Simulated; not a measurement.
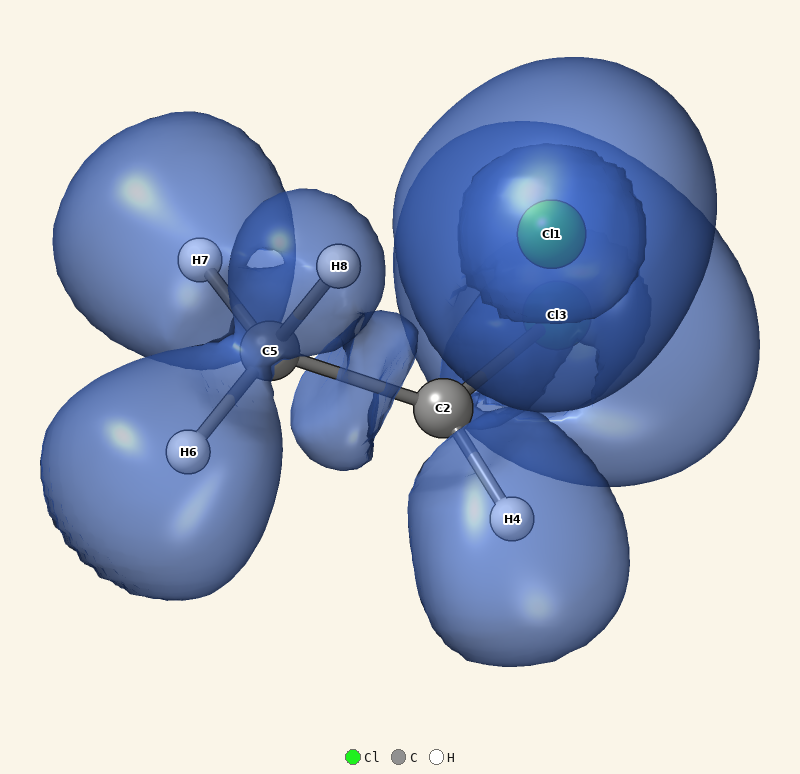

The picture shows: Cl···C2H4Cl. Isosurface of the ELF at 0.75 (blue), seen from one side. Core shells and regions of very low density are left out.

A transition-state structure; geometry: PBE0-D4/def2-TZVP.

The calculation used RKS PBE0-D4/def2-TZVPP.

```xyz
8

Cl   -1.6542   -0.9363    1.3039
C    -0.3180    0.4378   -0.5470
Cl   -0.7760   -0.2106   -2.0120
H    -0.9547    1.2337   -0.1839
C     0.8265    0.0120    0.1409
H     1.2581    0.7469    0.8163
H     1.5184   -0.6306   -0.3917
H     0.0999   -0.6528    0.8735
```

Q: What do the ELF domains correspond to?

A: The ELF exceeds this value in one region around a hydrogen nucleus, one region on Cl in which the atom's valence shell and bonds are merged, one region wrapped around Cl (its valence shell) and one joined region spread over several atoms (C, H), in which their bonds and any lone pairs are merged. Along the contacts the grid gives the following. Cl1···H8 (1.83 Å): the ELF climbs to about 0.95 towards the hydrogen, whose own shell it is. C–C (1.40 Å): the ELF peaks at about 0.95 between the atoms, as expected for a covalent bond.

Timing: the PBE0-D4/def2-TZVPP run behind this (8 atoms in its input) needed 2.1 s on 4 threads of Arm Neoverse V1. Command: `dft run in.yaml --threads 4 --pin off --events-out ev --progress --plain --max-ram 9574MiB`. The host was shared, so the time is rough. The program was a development build.
